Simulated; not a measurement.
# Electron bands of honeycomb BeS monolayer

Honeycomb BeS monolayer, a = 3.441 Å in the plane. These bands were calculated with the PBE functional (a plane-wave cutoff of 420 eV and 18 × 18 × 1 k-points). Zero is the top of the valence band.

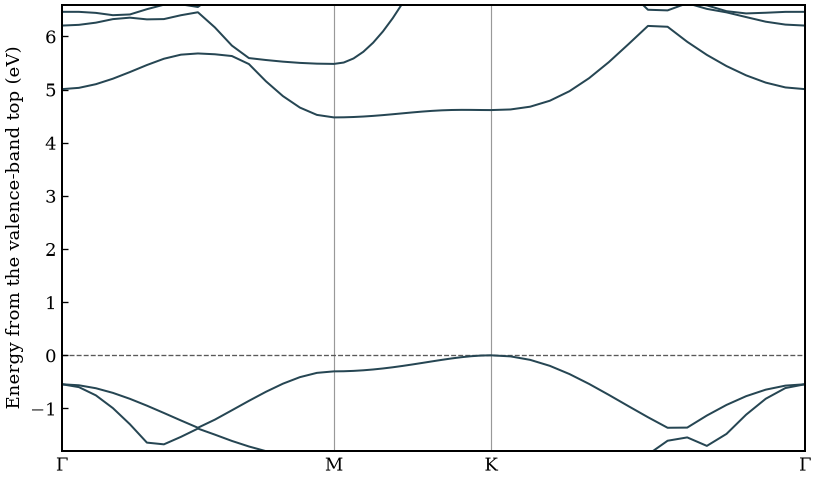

**Where on the path does the valence band peak?** At K.

**Where is the bottom of the conduction band?** At M.

**Is the gap on this path direct, and how large is it?** Indirect, 4.48 eV; the smallest vertical gap is 4.61 eV.

PBE as a rule gives too small a gap, so the measured one is probably larger.

Measured cost: 6.5 s on 2 threads of Intel Xeon at 2.70GHz, shared host (SCF, bands and DOS, PBE-D3(BJ), BeS, 2 atoms, k-mesh 18×18×1, cutoff 420 eV).
